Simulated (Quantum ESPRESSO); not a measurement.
# 2H-MoSe2 on 2H-MoS2, AA' stacking, stepped through the field along the normal, part 3 of 4

Aim: how the results for 2H-MoSe2 on 2H-MoS2, AA' stacking change with the field along the normal.

Quantum ESPRESSO 7.5; plane-wave DFT, PBE, GBRV ultrasoft pseudopotentials.

So far. Step 2 (Relaxing cell and ions of the reference):  The last row is no step: it is a fresh SCF in the final cell with a new plane-wave basis, +0 meV from the row before.

### 5. Band structure, 0 V/Å

Bands along a path place the edges.

Contents of m0.bands.in:

```
&control
  prefix = 'm0.bands'
  outdir = './out'
  pseudo_dir = './pseudo'
  calculation = 'bands'
  tefield = .true.
  dipfield = .true.
/
&system
  ibrav = 0
  nat = 6
  ntyp = 3
  ecutwfc = 40
  ecutrho = 200
  occupations = 'smearing'
  smearing = 'fd'
  degauss = 0.002
  edir = 3
  emaxpos = 0.97
  eopreg = 0.04
  eamp = 0.0
  nbnd = 32
/
&electrons
  conv_thr = 1e-07
  mixing_beta = 0.4
  electron_maxstep = 120
  mixing_mode = 'local-TF'
/
ATOMIC_SPECIES
  S   32.0600  s_pbe_v1.4.uspp.F.UPF
  Mo  95.9500  mo_pbe_v1.uspp.F.UPF
  Se  78.9710  se_pbe_v1.uspp.F.UPF
CELL_PARAMETERS angstrom
  3.21497119400000 0.00000000000000 0.00000000000000
  -1.60748559700000 2.78424672600000 0.00000000000000
  0.00000000000000 0.00000000000000 26.99366141200000
ATOMIC_POSITIONS crystal
  S   0.333333333300 0.666666666700 0.324026343700
  Mo  0.000000000000 0.000000000000 0.381291358100
  S   0.333333333300 0.666666666700 0.438550597000
  Se  0.000000000000 0.000000000000 0.550817690300
  Mo  0.333333333300 0.666666666700 0.613735220100
  Se  0.000000000000 0.000000000000 0.676660514300
K_POINTS crystal_b
4
  0.0000000000 0.0000000000 0.0000000000 10
  0.5000000000 0.0000000000 0.0000000000 10
  0.3333333333 0.3333333333 0.0000000000 10
  0.0000000000 0.0000000000 0.0000000000 1
```

Command:

```bash
cp -r out/m0.scf.save out/m0.bands.save
cp out/m0.scf.xml out/m0.bands.xml
OMP_NUM_THREADS=1 mpirun -n 4 pw.x -nk 4 -in m0.bands.in > m0.bands.out
```

Log:

```text
[banner, memory and clock lines left out]
Program PWSCF v.7.5 starts

          URL

     Presently no symmetry can be used with electric field

     Atomic positions and unit cell read from directory:
     ./out/m0.bands.save/

     G-vector sticks info

     bravais-lattice index     =            0
     lattice parameter (alat)  =       6.0754  a.u.
     unit-cell volume          =    1630.5841 (a.u.)^3
     number of atoms/cell      =            6
     number of atomic types    =            3
     number of electrons       =        52.00
     number of Kohn-Sham states=           32
     kinetic-energy cutoff     =      40.0000  Ry
     charge density cutoff     =     200.0000  Ry
     Exchange-correlation= SLA  PW   PBE  PBE
                           (   1   4   3   4   0   0   0)

     celldm(1)=   6.075415  celldm(2)=   0.000000  celldm(3)=   0.000000
     celldm(4)=   0.000000  celldm(5)=   0.000000  celldm(6)=   0.000000

     crystal axes: (cart. coord. in units of alat)
               a(1) = (   1.000000   0.000000   0.000000 )
               a(2) = (  -0.500000   0.866025   0.000000 )
               a(3) = (   0.000000   0.000000   8.396237 )

     reciprocal axes: (cart. coord. in units 2 pi/alat)
               b(1) = (  1.000000  0.577350 -0.000000 )
               b(2) = (  0.000000  1.154701  0.000000 )
               b(3) = (  0.000000 -0.000000  0.119101 )

     PseudoPot. # 1 for S  read from file:
     ./pseudo/s_pbe_v1.4.uspp.F.UPF
     Pseudo is Ultrasoft + core correction, Zval =  6.0
     Generated by new atomic code, or converted to UPF format
     Using radial grid of  907 points,  6 beta functions with:
                l(1) =   0
                l(2) =   0
                l(3) =   1
                l(4) =   1
                l(5) =   2
                l(6) =   2
     Q(r) pseudized with  8 coefficients,  rinner =    1.300   1.300   1.300
                                                       1.300   1.300

     PseudoPot. # 2 for Mo read from file:
     ./pseudo/mo_pbe_v1.uspp.F.UPF
     Pseudo is Ultrasoft + core correction, Zval = 14.0
     Generated by new atomic code, or converted to UPF format
     Using radial grid of  889 points,  6 beta functions with:
                l(1) =   0
                l(2) =   0
                l(3) =   1
                l(4) =   1
                l(5) =   2
                l(6) =   2
     Q(r) pseudized with  6 coefficients,  rinner =    1.000   1.000   1.000
                                                       1.000   1.000

     PseudoPot. # 3 for Se read from file:
     ./pseudo/se_pbe_v1.uspp.F.UPF
     Pseudo is Ultrasoft + core correction, Zval =  6.0
     Generated by new atomic code, or converted to UPF format
     Using radial grid of  877 points,  6 beta functions with:
                l(1) =   0
                l(2) =   0
                l(3) =   1
                l(4) =   1
                l(5) =   2
                l(6) =   2
     Q(r) pseudized with  8 coefficients,  rinner =    1.300   1.300   1.300
                                                       1.300   1.300

     atomic species   valence    mass     pseudopotential
     S                 6.00    32.06000     S ( 1.00)
     Mo               14.00    95.95000     Mo( 1.00)
     Se                6.00    78.97100     Se( 1.00)

     No symmetry found

   Cartesian axes

     site n.     atom                  positions (alat units)
         1        S      tau(   1) = (  -0.0000000   0.5773503   2.7206021  )
         2        Mo     tau(   2) = (   0.0000000   0.0000000   3.2014128  )
         3        S      tau(   3) = (  -0.0000000   0.5773503   3.6821749  )
         4        Se     tau(   4) = (   0.0000000   0.0000000   4.6247961  )
         5        Mo     tau(   5) = (  -0.0000000   0.5773503   5.1530666  )
         6        Se     tau(   6) = (   0.0000000   0.0000000   5.6814023  )

     number of k points=    31  Fermi-Dirac smearing, width (Ry)=  0.0020
                       cart. coord. in units 2pi/alat
        k(    1) = (   0.0000000   0.0000000   0.0000000), wk =   0.0645161
        k(    2) = (   0.0500000   0.0288675   0.0000000), wk =   0.0645161
        k(    3) = (   0.1000000   0.0577350   0.0000000), wk =   0.0645161
        k(    4) = (   0.1500000   0.0866025   0.0000000), wk =   0.0645161
        k(    5) = (   0.2000000   0.1154701   0.0000000), wk =   0.0645161
        k(    6) = (   0.2500000   0.1443376   0.0000000), wk =   0.0645161
        k(    7) = (   0.3000000   0.1732051   0.0000000), wk =   0.0645161
        k(    8) = (   0.3500000   0.2020726   0.0000000), wk =   0.0645161
        k(    9) = (   0.4000000   0.2309401   0.0000000), wk =   0.0645161
        k(   10) = (   0.4500000   0.2598076   0.0000000), wk =   0.0645161
        k(   11) = (   0.5000000   0.2886751   0.0000000), wk =   0.0645161
        k(   12) = (   0.4833333   0.3175426   0.0000000), wk =   0.0645161
        k(   13) = (   0.4666667   0.3464102   0.0000000), wk =   0.0645161
        k(   14) = (   0.4500000   0.3752777   0.0000000), wk =   0.0645161
        k(   15) = (   0.4333333   0.4041452   0.0000000), wk =   0.0645161
        k(   16) = (   0.4166667   0.4330127   0.0000000), wk =   0.0645161
        k(   17) = (   0.4000000   0.4618802   0.0000000), wk =   0.0645161
        k(   18) = (   0.3833333   0.4907477   0.0000000), wk =   0.0645161
        k(   19) = (   0.3666667   0.5196152   0.0000000), wk =   0.0645161
        k(   20) = (   0.3500000   0.5484828   0.0000000), wk =   0.0645161
        k(   21) = (   0.3333333   0.5773503   0.0000000), wk =   0.0645161
        k(   22) = (   0.3000000   0.5196152   0.0000000), wk =   0.0645161
        k(   23) = (   0.2666667   0.4618802   0.0000000), wk =   0.0645161
        k(   24) = (   0.2333333   0.4041452   0.0000000), wk =   0.0645161
        k(   25) = (   0.2000000   0.3464102   0.0000000), wk =   0.0645161
        k(   26) = (   0.1666667   0.2886751   0.0000000), wk =   0.0645161
        k(   27) = (   0.1333333   0.2309401   0.0000000), wk =   0.0645161
        k(   28) = (   0.1000000   0.1732051   0.0000000), wk =   0.0645161
        k(   29) = (   0.0666667   0.1154701   0.0000000), wk =   0.0645161
        k(   30) = (   0.0333333   0.0577350   0.0000000), wk =   0.0645161
        k(   31) = (   0.0000000   0.0000000   0.0000000), wk =   0.0645161

     Dense  grid:    78067 G-vectors     FFT dimensions: (  27,  27, 240)

     Smooth grid:    55801 G-vectors     FFT dimensions: (  25,  25, 216)

     The potential is recalculated from file :
     ./out/m0.bands.save/charge-density

     negative rho (up, down):  3.255E-03 0.000E+00

[...]
k = 0.4500 0.2598 0.0000 (  6980 PWs)   bands (ev):

   -59.3204 -58.5272 -33.6266 -33.3985 -33.3745 -32.8130 -32.6940 -32.5653
   -10.7711 -10.4888 -10.2923 -10.1869  -4.1041  -3.6401  -3.1210  -2.8651
    -2.4370  -1.6766  -1.6142  -0.4495  -0.2308   0.0887   0.4286   0.8776
     1.3560   1.7641   3.6780   4.1552   4.4016   4.6470   5.2651   5.7817

          k = 0.5000 0.2887 0.0000 (  7004 PWs)   bands (ev):

   -59.3196 -58.5264 -33.6346 -33.3969 -33.3764 -32.8209 -32.6923 -32.5672
   -10.7143 -10.4641 -10.2247 -10.1509  -4.1595  -3.7387  -3.1758  -2.9418
    -2.4707  -1.6894  -1.6427  -0.4808  -0.2449   0.0628   0.4657   0.9421
     1.4140   1.7916   3.6847   4.1998   4.4162   4.7316   5.2985   5.7997

          k = 0.4833 0.3175 0.0000 (  6988 PWs)   bands (ev):

   -59.3195 -58.5263 -33.6335 -33.3967 -33.3787 -32.8198 -32.6921 -32.5695
   -10.7091 -10.4608 -10.2188 -10.1466  -4.1433  -3.7229  -3.1857  -2.9442
    -2.4671  -1.7075  -1.6172  -0.5130  -0.2422   0.0746   0.3775   0.9774
     1.3043   1.8303   3.6916   4.2030   4.4127   4.7469   5.3197   5.7481

          k = 0.4667 0.3464 0.0000 (  6976 PWs)   bands (ev):

   -59.3193 -58.5260 -33.6301 -33.3961 -33.3856 -32.8164 -32.6915 -32.5762
   -10.6938 -10.4512 -10.2014 -10.1338  -4.0951  -3.6760  -3.2175  -2.9489
    -2.4565  -1.7291  -1.5728  -0.5943  -0.2390   0.0905   0.1737   1.0361
     1.0514   1.8876   3.7028   4.2188   4.4031   4.7888   5.3718   5.6169

          k = 0.4500 0.3753 0.0000 (  6970 PWs)   bands (ev):

   -59.3188 -58.5256 -33.6245 -33.3966 -33.3953 -32.8109 -32.6906 -32.5871
   -10.6695 -10.4360 -10.1736 -10.1135  -4.0159  -3.5991  -3.2742  -2.9516
    -2.4402  -1.7390  -1.5233  -0.6992  -0.2441  -0.1296   0.1355   0.7063
     1.0986   1.9305   3.6951   4.2596   4.3910   4.8494   5.3421   5.5362

          k = 0.4333 0.4041 0.0000 (  6982 PWs)   bands (ev):

   -59.3183 -58.5251 -33.6169 -33.4113 -33.3942 -32.8033 -32.6895 -32.6016
   -10.6378 -10.4163 -10.1372 -10.0868  -3.9077  -3.4955  -3.3518  -2.9529
    -2.4195  -1.7344  -1.4729  -0.8104  -0.4584  -0.2501   0.1429   0.3205
     1.1495   1.9646   3.6501   4.3026   4.4046   4.9187   5.1492   5.5239

          k = 0.4167 0.4330 0.0000 (  6990 PWs)   bands (ev):

   -59.3177 -58.5245 -33.6073 -33.4289 -33.3929 -32.7938 -32.6882 -32.6190
   -10.6012 -10.3938 -10.0950 -10.0556  -3.7734  -3.4546  -3.3543  -2.9576
    -2.3955  -1.7162  -1.4262  -0.9480  -0.7610  -0.2846  -0.0815   0.1363
     1.2024   2.0002   3.5672   4.2802   4.4990   4.8939   5.0478   5.3529

          k = 0.4000 0.4619 0.0000 (  7014 PWs)   bands (ev):

   -59.3171 -58.5239 -33.5962 -33.4484 -33.3916 -32.7827 -32.6868 -32.6383
   -10.5624 -10.3705 -10.0508 -10.0218  -3.6237  -3.5390  -3.2052  -2.9707
    -2.3687  -1.6898  -1.3932  -1.2265  -0.9025  -0.5037  -0.2922   0.1034
     1.2645   2.0443   3.4563   4.2239   4.6075   4.7378   5.1206   5.1996

          k = 0.3833 0.4907 0.0000 (  7026 PWs)   bands (ev):

   -59.3165 -58.5233 -33.5837 -33.4686 -33.3904 -32.7702 -32.6856 -32.6584
   -10.5251 -10.3484 -10.0101  -9.9869  -3.6440  -3.4313  -3.0434  -2.9870
    -2.3415  -1.6801  -1.5512  -1.3816  -0.9659  -0.8206  -0.3428   0.0526
     1.3375   2.0986   3.3315   4.1543   4.5397   4.7862   5.0548   5.2436

          k = 0.3667 0.5196 0.0000 (  7030 PWs)   bands (ev):

   -59.3160 -58.5228 -33.5707 -33.4882 -33.3894 -32.7569 -32.6845 -32.6780
   -10.4932 -10.3299  -9.9784  -9.9537  -3.7144  -3.2487  -3.0287  -2.8556
    -2.3279  -1.8759  -1.6732  -1.4362  -1.0529  -0.9502  -0.3829  -0.0084
     1.4150   2.1573   3.2108   4.0845   4.4381   4.8941   4.9797   5.3362

          k = 0.3500 0.5485 0.0000 (  7024 PWs)   bands (ev):

   -59.3156 -58.5224 -33.5587 -33.5046 -33.3887 -32.7444 -32.6949 -32.6837
   -10.4708 -10.3174  -9.9582  -9.9285  -3.7617  -3.0869  -3.0449  -2.6994
    -2.3842  -2.0299  -1.8271  -1.4629  -1.0711  -0.9915  -0.4067  -0.0634
     1.4799   2.2063   3.1182   4.0310   4.3787   4.9235   4.9911   5.4048

          k = 0.3333 0.5774 0.0000 (  7026 PWs)   bands (ev):

   -59.3155 -58.5223 -33.5529 -33.5119 -33.3884 -32.7381 -32.7028 -32.6835
   -10.4625 -10.3128  -9.9510  -9.9187  -3.7786  -3.0704  -2.9884  -2.6183
    -2.4692  -2.0208  -1.9511  -1.4594  -1.0422  -1.0286  -0.4134  -0.0878
     1.5069   2.2266   3.0819   4.0105   4.3604   4.9147   5.0199   5.4304

          k = 0.3000 0.5196 0.0000 (  7040 PWs)   bands (ev):

   -59.3161 -58.5229 -33.5663 -33.4910 -33.3897 -32.7526 -32.6848 -32.6809
   -10.5032 -10.3337  -9.9872  -9.9643  -3.7051  -3.2270  -3.0013  -2.8010
    -2.2228  -1.9821  -1.6523  -1.4933  -1.0987  -0.9633  -0.3678   0.0219
     1.3900   2.1356   3.2284   4.0784   4.4108   4.8644   4.9551   5.3308

          k = 0.2667 0.4619 0.0000 (  7012 PWs)   bands (ev):

   -59.3181 -58.5249 -33.5751 -33.4573 -33.3937 -32.7618 -32.6890 -32.6472
   -10.6377 -10.4000 -10.1414 -10.0722  -3.4977  -3.4462  -2.9416  -2.7806
    -2.0933  -1.7372  -1.5470  -1.3006  -1.0356  -0.8894  -0.1665   0.2745
     1.1371   1.9287   3.5221   4.1105   4.4630   4.5729   4.9619   5.1195

          k = 0.2333 0.4041 0.0000 (  6992 PWs)   bands (ev):

   -59.3215 -58.5283 -33.5660 -33.4232 -33.4008 -32.7532 -32.6964 -32.6135
   -10.8658 -10.5211 -10.4006 -10.2285  -3.5475  -3.1093  -2.8758  -2.4107
    -2.0916  -1.8098  -1.3293  -1.1473  -0.9981  -0.4362   0.1175   0.5700
     0.9114   1.7432   3.6217   4.0148   4.1731   4.5302   4.8430   5.0212

          k = 0.2000 0.3464 0.0000 (  6950 PWs)   bands (ev):

   -59.3263 -58.5330 -33.5382 -33.4106 -33.3915 -32.7260 -32.7067 -32.5821
   -11.1637 -10.7971 -10.6113 -10.4180  -3.4942  -2.7148  -2.5976  -2.2166
    -1.8756  -1.8016  -1.4144  -1.0115  -0.6910   0.0666   0.3854   0.7481
     0.9006   1.6271   3.4413   3.8830   4.0446   4.4032   4.6834   4.9500

          k = 0.1667 0.2887 0.0000 (  6922 PWs)   bands (ev):

   -59.3319 -58.5387 -33.4949 -33.4223 -33.3635 -32.7189 -32.6835 -32.5546
   -11.4942 -11.1658 -10.7804 -10.6079  -3.4250  -2.5749  -2.2416  -2.0881
    -1.7050  -1.4940  -1.2477  -0.7798  -0.4736   0.4900   0.5896   0.7974
     1.1406   1.5125   3.4033   3.7986   4.0288   4.2397   4.5766   4.8345

          k = 0.1333 0.2309 0.0000 (  6936 PWs)   bands (ev):

   -59.3379 -58.5447 -33.4421 -33.4347 -33.3401 -32.7319 -32.6317 -32.5316
   -11.8189 -11.5234 -10.9579 -10.7712  -3.5061  -2.6280  -2.1859  -1.6856
    -1.2912  -1.2161  -0.8821  -0.5385  -0.2329   0.6517   0.7534   1.0293
     1.3295   1.4584   3.5728   3.9006   4.0011   4.2042   4.6142   4.7378

          k = 0.1000 0.1732 0.0000 (  6950 PWs)   bands (ev):

   -59.3436 -58.5504 -33.4464 -33.3880 -33.3218 -32.7441 -32.5786 -32.5136
   -12.1050 -11.8324 -11.1244 -10.9005  -3.7205  -2.8674  -1.8937  -1.3792
    -0.7939  -0.7455  -0.7219  -0.5707   0.3908   0.6362   0.6696   1.2721
     1.4380   1.6686   3.8626   3.9651   4.1265   4.3757   4.6953   4.8748

          k = 0.0667 0.1155 0.0000 (  6928 PWs)   bands (ev):

   -59.3483 -58.5550 -33.4560 -33.3413 -33.3088 -32.7542 -32.5327 -32.5007
   -12.3271 -12.0688 -11.2569 -10.9956  -3.9421  -3.1151  -1.5338  -1.0539
    -0.9491  -0.3776  -0.2849  -0.2375   0.4412   0.6091   0.8966   1.3438
     1.4879   1.9624   4.0478   4.1712   4.3124   4.5840   4.7734   4.8766

          k = 0.0333 0.0577 0.0000 (  6915 PWs)   bands (ev):

   -59.3513 -58.5581 -33.4622 -33.3096 -33.3010 -32.7607 -32.5015 -32.4931
   -12.4675 -12.2167 -11.3412 -11.0543  -4.0973  -3.2859  -1.2494  -1.0912
    -0.7463  -0.1223  -0.0843   0.1139   0.2965   0.5563   1.1873   1.3104
     1.4937   2.1500   4.1742   4.3270   4.4152   4.4662   5.1651   5.2797

          k = 0.0000 0.0000 0.0000 (  6895 PWs)   bands (ev):

   -59.3524 -58.5591 -33.4644 -33.2984 -33.2984 -32.7630 -32.4905 -32.4905
   -12.5155 -12.2671 -11.3701 -11.0742  -4.1523  -3.3461  -1.1408  -1.1408
    -0.5983  -0.0403  -0.0403   0.2452   0.2452   0.5500   1.2779   1.2779
     1.4890   2.2055   4.2383   4.2383   4.5225   4.5225   5.3303   5.3303

     XML data file, pseudopotentials, collected wavefunctions

                                        0.00s GPU  (     603 calls)
[key lines of the parts left out:]
Dipole field          0.0001 Ry au,
```

The job ended after 53 s (4 MPI ranks of Arm Neoverse V1, shared host; peak memory 0.42 GiB; 3.6 min of CPU time).

Numbers from this step:

| Item | Value |
| --- | --- |
| valence top, on the run's zero | 2.227 eV |
| conduction bottom, on the run's zero | 3.082 eV |
| gap by band count | 0.8553 eV |

Band numbers count within the set of bands kept for display. The electronic bands at the labelled points (eV, zero at the highest filled level of the SCF mesh; v1 is the highest filled band, c1 the lowest empty one):

| point | v4 | v3 | v2 | v1 | c1 | c2 | c3 | c4 |
| --- | --- | --- | --- | --- | --- | --- | --- | --- |
| Γ | -0.95 | -0.95 | -0.74 | -0.02 | 2.01 | 2.01 | 2.30 | 2.30 |
| M | -1.76 | -1.28 | -0.81 | -0.43 | 1.46 | 1.97 | 2.19 | 2.51 |
| K | -2.64 | -2.31 | -0.72 | 0.00 | 0.86 | 1.78 | 2.13 | 2.69 |
| Γ | -0.95 | -0.95 | -0.74 | -0.02 | 2.01 | 2.01 | 2.30 | 2.30 |

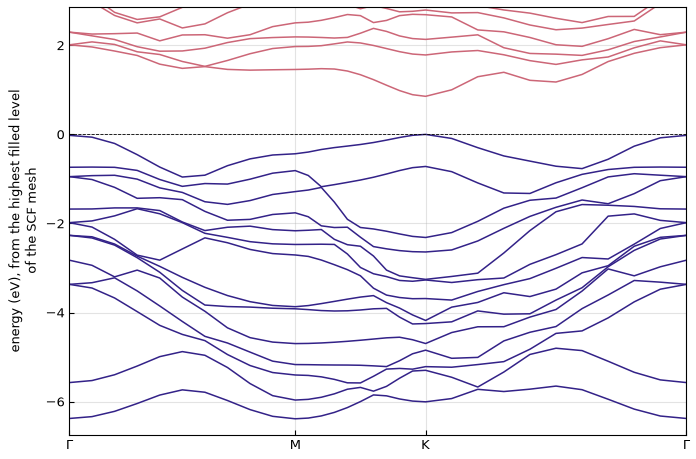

Electronic bands along the path; lines of filled and empty bands in two colours.

Along this path the valence top lies at K and the conduction bottom at K. The valence levels at K and Γ lie only 0.02 eV apart, so strain, functional or spin-orbit coupling can change their order; in real monolayers of this family spin-orbit coupling lifts K.

### 6. SCF with pw.x, 0.05 V/Å

Contents of m1.scf.in:

```
&control
  prefix = 'm1.scf'
  outdir = './out'
  pseudo_dir = './pseudo'
  calculation = 'scf'
  tprnfor = .true.
  tefield = .true.
  dipfield = .true.
/
&system
  ibrav = 0
  nat = 6
  ntyp = 3
  ecutwfc = 40
  ecutrho = 200
  occupations = 'smearing'
  smearing = 'fd'
  degauss = 0.002
  edir = 3
  emaxpos = 0.97
  eopreg = 0.04
  eamp = 0.00097235
  nbnd = 32
/
&electrons
  conv_thr = 1e-09
  mixing_beta = 0.4
  electron_maxstep = 120
  mixing_mode = 'plain'
  startingpot = 'file'
/
ATOMIC_SPECIES
  S   32.0600  s_pbe_v1.4.uspp.F.UPF
  Mo  95.9500  mo_pbe_v1.uspp.F.UPF
  Se  78.9710  se_pbe_v1.uspp.F.UPF
CELL_PARAMETERS angstrom
  3.21497119400000 0.00000000000000 0.00000000000000
  -1.60748559700000 2.78424672600000 0.00000000000000
  0.00000000000000 0.00000000000000 26.99366141200000
ATOMIC_POSITIONS crystal
  S   0.333333333300 0.666666666700 0.324026343700
  Mo  0.000000000000 0.000000000000 0.381291358100
  S   0.333333333300 0.666666666700 0.438550597000
  Se  0.000000000000 0.000000000000 0.550817690300
  Mo  0.333333333300 0.666666666700 0.613735220100
  Se  0.000000000000 0.000000000000 0.676660514300
K_POINTS automatic
  12 12 1 0 0 0
```

Command:

```bash
cp -r out/m0.scf.save out/m1.scf.save
OMP_NUM_THREADS=1 mpirun -n 4 pw.x -nk 4 -in m1.scf.in > m1.scf.out
```

Log:

```text
[banner, memory and clock lines left out]
Program PWSCF v.7.5 starts
[...]
number of electrons       =        52.00
     number of Kohn-Sham states=           32
     kinetic-energy cutoff     =      40.0000  Ry
     charge density cutoff     =     200.0000  Ry
[...]
number of k points=    74  Fermi-Dirac smearing, width (Ry)=  0.0020
[...]
Dense  grid:    78067 G-vectors     FFT dimensions: (  27,  27, 240)
[...]
The initial density is read from file :
[...]
negative rho (up, down):  3.255E-03 0.000E+00
[...]
Starting wfcs are   42 randomized atomic wfcs
[...]
negative rho (up, down):  3.255E-03 0.000E+00
[...]
estimated scf accuracy    <       0.00595933 Ry
[...]
negative rho (up, down):  3.255E-03 0.000E+00
[...]
estimated scf accuracy    <       0.09360226 Ry
[...]
negative rho (up, down):  3.255E-03 0.000E+00
[...]
estimated scf accuracy    <       0.00043560 Ry
[...]
negative rho (up, down):  3.255E-03 0.000E+00
[...]
estimated scf accuracy    <       0.00000559 Ry
[...]
negative rho (up, down):  3.255E-03 0.000E+00
[...]
estimated scf accuracy    <       0.00000223 Ry
[...]
negative rho (up, down):  3.255E-03 0.000E+00
[...]
estimated scf accuracy    <       0.00000093 Ry
[...]
negative rho (up, down):  3.255E-03 0.000E+00
[...]
estimated scf accuracy    <       0.00000013 Ry
[...]
negative rho (up, down):  3.255E-03 0.000E+00
[...]
estimated scf accuracy    <       0.00000002 Ry
[...]
negative rho (up, down):  3.255E-03 0.000E+00
[...]
estimated scf accuracy    <          9.0E-09 Ry
[...]
negative rho (up, down):  3.255E-03 0.000E+00
[...]
estimated scf accuracy    <          1.7E-09 Ry
[...]
negative rho (up, down):  3.255E-03 0.000E+00
[...]
Computed dipole along edir(3) :
        Dipole                0.0622 Ry au,          0.1581 Debye
        Dipole field          0.0005 Ry au,
        E field amplitude [Ha a.u.]:  9.7235E-04
        Potential amp.        0.0483 Ry
        Total length         48.9702 bohr
[...]
the Fermi energy is     2.6662 ev
!    total energy              =    -414.41581576 Ry
     estimated scf accuracy    <          5.4E-10 Ry
     smearing contrib. (-TS)   =      -0.00000000 Ry
     internal energy E=F+TS    =    -414.41581576 Ry
[...]
one-electron contribution =   -3076.34154054 Ry
     hartree contribution      =    1544.61385234 Ry
     xc contribution           =    -115.18237804 Ry
     ewald contribution        =    1232.49434163 Ry
     electric field correction =      -0.00009116 Ry
     convergence has been achieved in  11 iterations
     negative rho (up, down):  3.255E-03 0.000E+00
[...]
Total force =     0.007528     Total SCF correction =     0.000164
[...]
```

Elapsed: 2.1 min, on 4 MPI ranks; peak memory 0.84 GiB; 8.4 min of CPU time.

Read from the output:

```
free energy                          : -5638.4144 eV
Fermi energy                         : 2.666 eV
dipole along the normal              : 0.03292 e·Å
valence top, on the run's zero       : 2.257 eV
conduction bottom, on the run's zero : 3.072 eV
gap by band count                    : 0.8152 eV
```

(Continued in part 4 of 4.)

[Logs are printed without paths, hosts, clocks, repeated set-up lines and the standing remarks that a program may print on its own settings, such as how far it seeks lower states.]

[Hosts, paths, dates, database ids (printed as entryN), source tags and the programs' standing remarks are cut or masked in the printed files.]

[Maps of the electrostatic potential energy from the unnamed code leave out the sawtooth potential of an applied field or a dipole correction, so their vacuum need not be flat; planar profiles and work functions include it.]
